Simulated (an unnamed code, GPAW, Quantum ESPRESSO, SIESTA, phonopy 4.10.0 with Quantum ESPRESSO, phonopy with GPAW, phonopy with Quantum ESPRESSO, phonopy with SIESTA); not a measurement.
# MgSi3 (Pm-3m): frozen phonons in the unit cell

Wanted: relaxed cell and Γ modes of MgSi3 (Pm-3m), from more than one program.

Program: Quantum ESPRESSO 7.5. Level of theory: DFT LDA, scalar-relativistic, plane waves, PseudoDojo norm-conserving pseudopotentials (first level). Results are calculated unless marked as measured.

The structure was built from a prototype and need not be the compound's stable phase.

**1. Set-up**

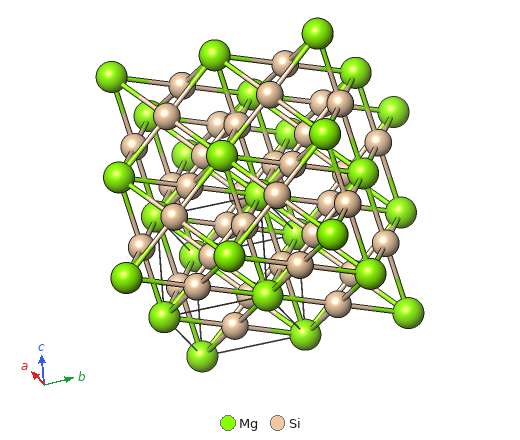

The starting structure, seen from a free direction (magnesium green, silicon light orange). 2×2×2 cells are drawn. Some periodic images of atoms are drawn too.

**2. A probe with smearing**

A cheap run with smearing and empty bands tells whether the crystal has a gap, which sets the smearing width and the k meshes later on.

This step: DFT LDA, scalar-relativistic, plane waves, PAW; PAW set soft_1 (unnamed code).

input.yaml reads:

```yaml
crystal:
  lattice:
    - [4.02649084, 0.0, 0.0]
    - [0.0, 4.02649084, 0.0]
    - [0.0, 0.0, 4.02649084]
  atoms:
    - { symbol: Mg, position: [0.0, 0.0, 0.0] }
    - { symbol: Si, position: [0.0, 0.5, 0.5] }
    - { symbol: Si, position: [0.5, 0.0, 0.5] }
    - { symbol: Si, position: [0.5, 0.5, 0.0] }
kpoints:
  mp_grid: { grid: [4, 4, 4] }
hamiltonian:
  xc: lda
  pseudopotentials: { kind: paw, paw: { folder: soft_1 }, xc_functional: pbe }
scf:
  occupations: { method: gaussian, width: 0.1 }
output:
  forces: true
  stress: true
  eigenvalues: true
```

Started as:

```sh
dft run input.yaml --threads 4 --pin off --max-ram 9216MiB --backend cpu --events-out ev --progress --plain --runs-dir out
```

Numbers of over 12 decimals in the logs are rounded to 6 here.

Output:

```text
Engine: dft, aarch64-unknown-linux-gnu
Pseudopotentials: kind: paw
Pseudopotential: Mg, paw, valence charge 10, recommended cutoff 420 eV (normal), soft_1/Mg.paw
Pseudopotential: Si, paw, valence charge 4, recommended cutoff 420 eV (normal), soft_1/Si.paw
Functional definition: SPW92
  exchange = slater_x
  correlation = pw_c
Crystal: 4 atoms, lattice volume = 65.280 Å³
Basis set: ecut = 420 eV, 1309 PW (Γ)
Bands: 15, of which v1, the nominal top of the filled ones, is band 11 counted from 1 (10 counted from 0)
Symmetry: 48 space group operations
Space group: Pm-3m (ITA 221), of the structure as read, at distance tolerance 4.0e-5 Å
k-points: 10 of 64
Non-local potential: Mg, projectors of the file, l = 0: 3, l = 1: 2, l = 2: 1
Non-local potential: Si, projectors of the file, l = 0: 2, l = 1: 2, l = 2: 1
PAW form: soft (Blöchl's): semilocal exchange-correlation on the pseudo side does not see the compensation charge
[...]
E_smearing   = -0.006841  (= −TS)
  E_closure    = 0.000000  (closes the sum)
  Σ components = -3726.702932   (vs F -3726.702932, Δ=0.00e0)
--- Forces (eV/Å), atoms counted from 1 ---
  atom   1  Mg    -0.00000000     0.00000000     0.00000000
  atom   2  Si    -0.00000000     0.00000000    -0.00000000
  atom   3  Si     0.00000000     0.00000000     0.00000000
  atom   4  Si    -0.00000000    -0.00000000     0.00000000
  max |Σ_I F_I| component: 1.31e-30 eV/Å
--- Stress (GPa, compression-positive) ---
       -7.392553       0.000000       0.000000
       -0.000000      -7.392553       0.000000
        0.000000       0.000000      -7.392553
  P = ⅓ Tr σ = -7.3926 GPa (-73.926 kbar)
--- Band table (eV; the first three rows and the last of 10) ---
  k-point 0: bands = [... 7 lower, 4.8390, 4.8390, 4.8390, 8.4849, 11.6626, 11.6626, 11.6626, 13.9419]
  k-point 1: bands = [... 7 lower, 5.3186, 5.3186, 7.1419, 9.5370, 9.5370, 9.5857, 10.7625, 11.7388]
  k-point 2: bands = [... 7 lower, 6.3068, 6.3068, 7.6076, 7.6076, 7.9531, 8.7384, 9.3825, 13.7489]
  k-point 9: bands = [... 7 lower, 2.7332, 3.6839, 3.6839, 3.6839, 7.1253, 16.2586, 16.2586, 16.2586]
[key lines of the parts left out:]
SCF converged after 6 iterations
Free energy (F): -3726.702932 eV
Fermi energy:    8.960361 eV
```

Run time: 1.6 s. Hardware: 4 threads of Arm Neoverse V1, shared host; peak memory 0.33 GiB; 1.7 s of CPU time.

Worked out from the results:

```
pressure          : -7.393 GPa
volume per atom   : 16.32 Å³
gap on the k-mesh : 0 eV
```

No gap opens on this mesh, so smearing is kept; the start stands at -7.4 GPa.

**3. Relaxing the cell, Quantum ESPRESSO LDA**

A level has its own equilibrium cell, which is sought here; levels that aren't relaxed below take the first one's cell. Plane waves with PseudoDojo NC potentials: the basis doesn't move with the atoms and converges with the cutoff.

This step: DFT LDA, scalar-relativistic, plane waves, PseudoDojo norm-conserving pseudopotentials (Quantum ESPRESSO 7.5).

relax.py reads:

```python
import os
import numpy as np
from ase.io import read, write
from ase.calculators.espresso import Espresso, EspressoProfile
from ase.constraints import FixSymmetry
from ase.optimize import BFGS
from ase.filters import FrechetCellFilter

def calculator(label):
    return Espresso(profile=EspressoProfile(command='mpirun -n 4 pw.x -nk 4', pseudo_dir=os.path.abspath('pseudo')), directory=label,
                    pseudopotentials={'Mg': 'Mg.upf', 'Si': 'Si.upf'}, kpts=(10, 10, 10),
                    input_data=dict(ecutwfc=88.0, ecutrho=352.0, occupations='smearing', smearing='fd', degauss=0.00735, conv_thr=1e-10,
                                    mixing_beta=0.7, electron_maxstep=200, tprnfor=True, tstress=True, disk_io='none'))

atoms = read('POSCAR')
atoms.set_constraint(FixSymmetry(atoms, symprec=1e-3))
atoms.calc = calculator('relax')
opt = BFGS(FrechetCellFilter(atoms), trajectory='relax.traj')
if not opt.run(fmax=0.002, steps=80):
    raise RuntimeError('relaxation not converged')
print('cell', atoms.cell.cellpar().round(4), 'volume per atom', round(atoms.get_volume() / len(atoms), 4))
```

POSCAR reads:

```
Mg Si
 1.0000000000000000
     4.0264908400000001    0.0000000000000000    0.0000000000000000
     0.0000000000000000    4.0264908400000001    0.0000000000000000
     0.0000000000000000    0.0000000000000000    4.0264908400000001
 Mg  Si 
   1   3
Direct
  0.0000000000000000  0.0000000000000000  0.0000000000000000
  0.0000000000000000  0.5000000000000000  0.5000000000000000
  0.5000000000000000  0.0000000000000000  0.5000000000000000
  0.5000000000000000  0.5000000000000000  0.0000000000000000
```

Started as:

```sh
python relax.py
```

Output:

```text
[clock times left out]
Step          Energy          fmax
BFGS:    0    -1960.046560        0.507939
BFGS:    1    -1960.057218        0.471978
BFGS:    2    -1960.120834        0.037339
BFGS:    3    -1960.121208        0.002329
BFGS:    4    -1960.121209        0.000014
cell [ 3.9311  3.9311  3.9311 90.     90.     90.    ] volume per atom 15.1872
```

The steps of the relaxation:

| step | energy less that of the first step (eV) | volume (Å³) |
| --- | --- | --- |
| 1 | 0.0000 | 65.28 |
| 2 | -0.0107 | 64.93 |
| 3 | -0.0743 | 60.45 |
| 4 | -0.0746 | 60.77 |
| 5 | -0.0746 | 60.75 |

| conventional cell, symmetrised | before | after | change |
| --- | --- | --- | --- |
| a (Å) | 4.026 | 3.931 | -2.4 % |
| b (Å) | 4.026 | 3.931 | -2.4 % |
| c (Å) | 4.026 | 3.931 | -2.4 % |
| volume (Å³/atom) | 16.32 | 15.19 | -6.9 % |

Final coordinates:

```xyz
4
Lattice="3.9311 0.0000 0.0000 0.0000 3.9311 0.0000 0.0000 0.0000 3.9311" Properties=species:S:1:pos:R:3 pbc="T T T"
Mg    0.0000    0.0000    0.0000
Si    0.0000    1.9655    1.9655
Si    1.9655    0.0000    1.9655
Si    1.9655    1.9655    0.0000
```

Numbers from this step:

```
volume per atom : 15.19 Å³
```

The cutoff is raised for this step, since the stress converges more slowly than the forces and a low one would shrink the cell.

**4. Forces on displaced atoms, Quantum ESPRESSO LDA (own cell)**

At the zone centre all cells move alike, so single atoms of the unit cell are moved, by 0.03 Å along the few directions that symmetry leaves unlike.

forces.py reads:

```python
import os
import numpy as np
from ase.io import read, write
from ase.calculators.espresso import Espresso, EspressoProfile
from glob import glob

def calculator(label):
    return Espresso(profile=EspressoProfile(command='mpirun -n 4 pw.x -nk 4', pseudo_dir=os.path.abspath('pseudo')), directory=label,
                    pseudopotentials={'Mg': 'Mg.upf', 'Si': 'Si.upf'}, kpts=(10, 10, 10),
                    input_data=dict(ecutwfc=76.0, ecutrho=304.0, occupations='smearing', smearing='fd', degauss=0.00735, conv_thr=1e-10,
                                    mixing_beta=0.7, electron_maxstep=200, tprnfor=True, tstress=False, disk_io='none'))

forces = []
for name in sorted(glob('POSCAR-*')):
    atoms = read(name, format='vasp')
    atoms.calc = calculator(name.replace('POSCAR', 'disp'))
    forces.append(atoms.get_forces())
    print(name, 'energy', round(atoms.get_potential_energy(), 6), 'eV  largest force', round(float(abs(forces[-1]).max()), 5), 'eV/A', flush=True)
np.save('forces.npy', np.array(forces))
```

POSCAR reads:

```
Mg Si
 1.0000000000000000
     3.9310825999999977    0.0000000000000000    0.0000000000000000
     0.0000000000000000    3.9310825999999977    0.0000000000000000
     0.0000000000000000    0.0000000000000000    3.9310825999999977
 Mg  Si 
   1   3
Direct
  0.0000000000000000  0.0000000000000000  0.0000000000000000
  0.0000000000000000  0.5000000000000000  0.5000000000000000
  0.5000000000000000  0.0000000000000000  0.5000000000000000
  0.5000000000000000  0.5000000000000000  0.0000000000000000
```

displace.py reads:

```python
import phonopy
from phonopy.interface.calculator import read_crystal_structure, write_supercells_with_displacements

cell, info = read_crystal_structure('POSCAR', interface_mode='vasp')
ph = phonopy.Phonopy(cell, supercell_matrix=[1, 1, 1], primitive_matrix='P')
ph.generate_displacements(distance=0.03)
write_supercells_with_displacements('vasp', ph.supercell, ph.supercells_with_displacements)
ph.save('phonopy_disp.yaml')
print(len(ph.supercells_with_displacements), 'displaced supercells of', len(ph.supercell), 'atoms')
```

Started as:

```sh
python displace.py
python forces.py
```

Output:

```text
POSCAR-001 energy -1960.112504 eV  largest force 0.1617 eV/A
POSCAR-002 energy -1960.114599 eV  largest force 0.07064 eV/A
```

The largest force components lie between 0.071 and 0.16 eV/Å.

**5. From forces to phonons, Quantum ESPRESSO LDA (own cell)**

Forces over shifts give the constants, symmetry fills in the rest, and the drift of the forces is removed so that the acoustic modes vanish at Γ.

phonons.py reads:

```python
import numpy as np
import phonopy

ph = phonopy.load('phonopy_disp.yaml', produce_fc=False, is_nac=False)
f = np.load('forces.npy')
ph.forces = f - f.mean(axis=1, keepdims=True)
ph.produce_force_constants()
ph.symmetrize_force_constants()
ph.run_qpoints([[0, 0, 0]])
print('THz', np.round(ph.qpoints.frequencies[0], 3))
ph.set_irreps([0, 0, 0], degeneracy_tolerance=0.05)
ph.show_irreps()
```

Started as:

```sh
python phonons.py
```

Output:

```text
THz [-3.854 -3.854 -3.854 -0.    -0.     0.     4.055  4.055  4.055  9.419
  9.419  9.419]

-------------------------------
  Irreducible representations
-------------------------------
q-point: [0. 0. 0.]
Point group: m-3m
Point group at q-point: m-3m

Original rotation matrices:

     1         2         3         4         5         6
 --------  --------  --------  --------  --------  --------
  1  0  0  -1  0  0   0 -1  0   0  1  0  -1  0  0   1  0  0
  0  1  0   0 -1  0   1  0  0  -1  0  0   0 -1  0   0  1  0
  0  0  1   0  0 -1   0  0  1   0  0 -1   0  0  1   0  0 -1

     7         8         9        10        11        12
 --------  --------  --------  --------  --------  --------
  0  1  0   0 -1  0   1  0  0  -1  0  0   0 -1  0   0  1  0
 -1  0  0   1  0  0   0 -1  0   0  1  0  -1  0  0   1  0  0
  0  0  1   0  0 -1   0  0 -1   0  0  1   0  0 -1   0  0  1

    13        14        15        16        17        18
 --------  --------  --------  --------  --------  --------
 -1  0  0   1  0  0   0  1  0   0 -1  0   0  0  1   0  0 -1
  0  1  0   0 -1  0   1  0  0  -1  0  0   1  0  0  -1  0  0
  0  0 -1   0  0  1   0  0 -1   0  0  1   0  1  0   0 -1  0

    19        20        21        22        23        24
 --------  --------  --------  --------  --------  --------
  0  0  1   0  0 -1   0  0  1   0  0 -1   0  0  1   0  0 -1
  0 -1  0   0  1  0  -1  0  0   1  0  0   0  1  0   0 -1  0
  1  0  0  -1  0  0   0 -1  0   0  1  0  -1  0  0   1  0  0

    25        26        27        28        29        30
 --------  --------  --------  --------  --------  --------
  0  0 -1   0  0  1   0  0 -1   0  0  1   0  0 -1   0  0  1
  1  0  0  -1  0  0   0 -1  0   0  1  0  -1  0  0   1  0  0
  0 -1  0   0  1  0  -1  0  0   1  0  0   0  1  0   0 -1  0

    31        32        33        34        35        36
 --------  --------  --------  --------  --------  --------
  0  0 -1   0  0  1   0  1  0   0 -1  0   1  0  0  -1  0  0
[...]
37        38        39        40        41        42
 --------  --------  --------  --------  --------  --------
[...]
43        44        45        46        47        48
 --------  --------  --------  --------  --------  --------
[...]
Transformation matrix:

 1.000  0.000  0.000
 0.000  1.000  0.000
 0.000  0.000  1.000

Rotation matrices after transformation matrix:

     E         i        C4        S4       C4^2       sgh
 --------  --------  --------  --------  --------  --------
[...]
C4        S4       C4^2       sgh       C2        sgd
 --------  --------  --------  --------  --------  --------
[...]
C4^2       sgh       C2        sgd       C3        S6
 --------  --------  --------  --------  --------  --------
[...]
C2        sgd       C3        S6        C4        S4
 --------  --------  --------  --------  --------  --------
[...]
C3        S6        C2        sgd       C3        S6
 --------  --------  --------  --------  --------  --------
[...]
C4        S4        C3        S6        C4        S4
 --------  --------  --------  --------  --------  --------
[...]
0  1  0   0 -1  0   0  0  1   0  0 -1   0  0  1   0  0 -1
  1  0  0  -1  0  0   1  0  0  -1  0  0   0 -1  0   0  1  0

    C3        S6        C2        sgd       C3        S6
 --------  --------  --------  --------  --------  --------
  0 -1  0   0  1  0  -1  0  0   1  0  0   0 -1  0   0  1  0
  0  0  1   0  0 -1   0  0  1   0  0 -1   0  0 -1   0  0  1
 -1  0  0   1  0  0   0  1  0   0 -1  0   1  0  0  -1  0  0

    C2        sgd       C3        S6        C4        S4
 --------  --------  --------  --------  --------  --------
 -1  0  0   1  0  0   0  1  0   0 -1  0   1  0  0  -1  0  0
  0  0 -1   0  0  1   0  0 -1   0  0  1   0  0 -1   0  0  1
  0 -1  0   0  1  0  -1  0  0   1  0  0   0  1  0   0 -1  0

Character table:

  1 (  -3.854): T1u
    ( 3,   0.0) ( 3, 180.0) ( 1,   0.0) ( 1, 180.0) ( 1, 180.0) ( 1,   0.0)
    ( 1,   0.0) ( 1, 180.0) ( 1, 180.0) ( 1,   0.0) ( 1, 180.0) ( 1,   0.0)
    ( 1, 180.0) ( 1,   0.0) ( 1, 180.0) ( 1,   0.0) ( 0,   0.0) ( 0,   0.0)
    ( 1, 180.0) ( 1,   0.0) ( 0,   0.0) ( 0,   0.0) ( 1,   0.0) ( 1, 180.0)
    ( 0,   0.0) ( 0,   0.0) ( 1, 180.0) ( 1,   0.0) ( 0,   0.0) ( 0,   0.0)
    ( 1,   0.0) ( 1, 180.0) ( 0,   0.0) ( 0,   0.0) ( 1,   0.0) ( 1, 180.0)
    ( 0,   0.0) ( 0,   0.0) ( 1, 180.0) ( 1,   0.0) ( 0,   0.0) ( 0,   0.0)
    ( 1, 180.0) ( 1,   0.0) ( 0,   0.0) ( 0,   0.0) ( 1,   0.0) ( 1, 180.0)

  4 (  -0.000): T1u
    ( 3,   0.0) ( 3, 180.0) ( 1,   0.0) ( 1, 180.0) ( 1, 180.0) ( 1,   0.0)
    ( 1,   0.0) ( 1, 180.0) ( 1, 180.0) ( 1,   0.0) ( 1, 180.0) ( 1,   0.0)
    ( 1, 180.0) ( 1,   0.0) ( 1, 180.0) ( 1,   0.0) ( 0,   0.0) ( 0,   0.0)
    ( 1, 180.0) ( 1,   0.0) ( 0,   0.0) ( 0,   0.0) ( 1,   0.0) ( 1, 180.0)
    ( 0,   0.0) ( 0,   0.0) ( 1, 180.0) ( 1,   0.0) ( 0,   0.0) ( 0,   0.0)
    ( 1,   0.0) ( 1, 180.0) ( 0,   0.0) ( 0,   0.0) ( 1,   0.0) ( 1, 180.0)
    ( 0,   0.0) ( 0,   0.0) ( 1, 180.0) ( 1,   0.0) ( 0,   0.0) ( 0,   0.0)
    ( 1, 180.0) ( 1,   0.0) ( 0,   0.0) ( 0,   0.0) ( 1,   0.0) ( 1, 180.0)

  7 (   4.055): T2u
[...]
10 (   9.419): T1u
    ( 3,   0.0) ( 3, 180.0) ( 1,   0.0) ( 1, 180.0) ( 1, 180.0) ( 1,   0.0)
    ( 1,   0.0) ( 1, 180.0) ( 1, 180.0) ( 1,   0.0) ( 1, 180.0) ( 1,   0.0)
    ( 1, 180.0) ( 1,   0.0) ( 1, 180.0) ( 1,   0.0) ( 0,   0.0) ( 0,   0.0)
    ( 1, 180.0) ( 1,   0.0) ( 0,   0.0) ( 0,   0.0) ( 1,   0.0) ( 1, 180.0)
    ( 0,   0.0) ( 0,   0.0) ( 1, 180.0) ( 1,   0.0) ( 0,   0.0) ( 0,   0.0)
    ( 1,   0.0) ( 1, 180.0) ( 0,   0.0) ( 0,   0.0) ( 1,   0.0) ( 1, 180.0)
    ( 0,   0.0) ( 0,   0.0) ( 1, 180.0) ( 1,   0.0) ( 0,   0.0) ( 0,   0.0)
    ( 1, 180.0) ( 1,   0.0) ( 0,   0.0) ( 0,   0.0) ( 1,   0.0) ( 1, 180.0)
```

Numbers from this step:

```yaml
highest_optical_zone_centre_mode_no_lo_to_term: 314.2 cm⁻¹
lowest_optical_zone_centre_mode: -128.6 cm⁻¹
```

No LO-TO term; unit eigenvectors of the mass-weighted matrix. The modes at Γ (shares of kinetic energy by element, %) (negative means imaginary):

| mode | frequency (cm⁻¹) | symmetry | Mg % | Si % |
| --- | --- | --- | --- | --- |
| 1 | -128.6 | T1u | 14 | 86 |
| 2 | -128.6 | T1u | 14 | 86 |
| 3 | -128.6 | T1u | 14 | 86 |
| 4 | 0.0 | T1u | 22 | 78 |
| 5 | 0.0 | T1u | 22 | 78 |
| 6 | 0.0 | T1u | 22 | 78 |
| 7 | 135.3 | T2u | 0 | 100 |
| 8 | 135.3 | T2u | 0 | 100 |
| 9 | 135.3 | T2u | 0 | 100 |
| 10 | 314.2 | T1u | 63 | 37 |
| 11 | 314.2 | T1u | 63 | 37 |
| 12 | 314.2 | T1u | 63 | 37 |

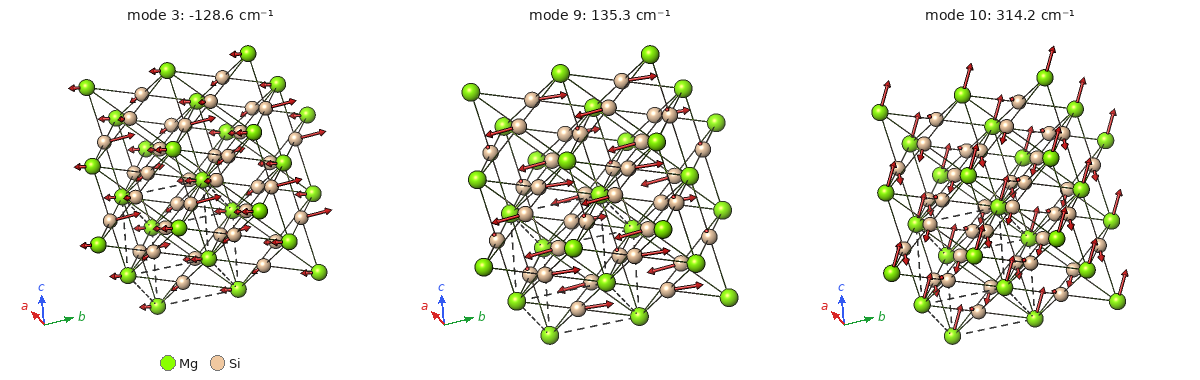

Displacement patterns of modes 3, 9 and 10 at Γ; arrows are exaggerated. 2×2×2 cells are drawn. Some periodic images of atoms are drawn too.

The lowest optical mode at Γ is imaginary, 129i cm⁻¹.

**6. The level's own cell, SIESTA LDA SZP**

A level has its own equilibrium cell, which is sought here; levels that aren't relaxed below take the first one's cell. Strictly confined atomic orbitals (SZP) keep the basis small; forces then carry an error of the basis and a ripple from the real-space grid.

This step: DFT LDA, numerical atomic orbitals (SZP), PseudoDojo norm-conserving pseudopotentials converted to PSML (SIESTA 5.4.2).

relax.py reads:

```python
import os
import numpy as np
from ase.io import read, write
from ase.units import Rydberg
from ase.calculators.siesta import Siesta
from ase.calculators.siesta.parameters import Species
from ase.constraints import FixSymmetry
from ase.optimize import BFGS
from ase.filters import FrechetCellFilter

def calculator(label):
    return Siesta(label='siesta', directory=label, command='mpirun -n 4 siesta < PREFIX.fdf > PREFIX.out', xc='PW92', basis_set='SZP',
                  energy_shift=0.005 * Rydberg, mesh_cutoff=800 * Rydberg, spin='non-polarized', pseudo_path=os.path.abspath('pseudo'), symlink_pseudos=True,
                  species=[Species(symbol=e, basis_set='SZP', pseudopotential=e + '.psml') for e in ['Mg', 'Si']],
                  fdf_arguments={'kgrid.MonkhorstPack': ['10 0 0 0.0', '0 10 0 0.0', '0 0 10 0.0'], 'SCF.DM.Tolerance': 1e-6, 'MaxSCFIterations': 200, 'SCF.MustConverge': True,
                                 'ElectronicTemperature': '0.1 eV', 'SCF.Mixer.Weight': 0.2, 'SCF.Mixer.History': 8, 'Diag.ParallelOverK': True,
                                 'Grid.CellSampling': ['0.5 0.5 0.0', '0.5 0.0 0.5', '0.0 0.5 0.5']})

atoms = read('POSCAR')
atoms.set_constraint(FixSymmetry(atoms, symprec=1e-3))
atoms.calc = calculator('relax')
opt = BFGS(FrechetCellFilter(atoms), trajectory='relax.traj')
if not opt.run(fmax=0.002, steps=80):
    raise RuntimeError('relaxation not converged')
print('cell', atoms.cell.cellpar().round(4), 'volume per atom', round(atoms.get_volume() / len(atoms), 4))
```

POSCAR is that of step 4.

Started as:

```sh
python relax.py
```

Output:

```text
[clock times left out]
Step          Energy          fmax
BFGS:    0    -1958.463837        0.374530
BFGS:    1    -1958.469583        0.343078
BFGS:    2    -1958.500781        0.018870
BFGS:    3    -1958.500874        0.000763
cell [ 3.9976  3.9976  3.9976 90.     90.     90.    ] volume per atom 15.9711
```

Relaxation path:

| step | energy less that of the first step (eV) | volume (Å³) |
| --- | --- | --- |
| 1 | 0.0000 | 60.75 |
| 2 | -0.0057 | 60.99 |
| 3 | -0.0369 | 63.72 |
| 4 | -0.0370 | 63.88 |

| conventional cell, symmetrised | before | after | change |
| --- | --- | --- | --- |
| a (Å) | 3.931 | 3.998 | +1.7 % |
| b (Å) | 3.931 | 3.998 | +1.7 % |
| c (Å) | 3.931 | 3.998 | +1.7 % |
| volume (Å³/atom) | 15.19 | 15.97 | +5.2 % |

Final coordinates:

```xyz
4
Lattice="3.9976 0.0000 0.0000 0.0000 3.9976 0.0000 0.0000 0.0000 3.9976" Properties=species:S:1:pos:R:3 pbc="T T T"
Mg    0.0000    0.0000    0.0000
Si    0.0000    1.9988    1.9988
Si    1.9988    0.0000    1.9988
Si    1.9988    1.9988    0.0000
```

Numbers from this step:

* volume per atom: 15.97 Å³

Its volume is 5.2 % above that of the first level, more than one functional should allow: the basis or the potentials of one of the two are at fault.

[end of part 1 of 2]

[Host names and launcher messages were left out of these logs when they were recorded.]

[Logs are printed without paths, hosts, clocks, repeated set-up lines and the standing remarks that a program may print on its own settings, such as how far it seeks lower states.]

[Hosts, paths, dates, database ids (printed as entryN), source tags and the programs' standing remarks are cut or masked in the printed files.]
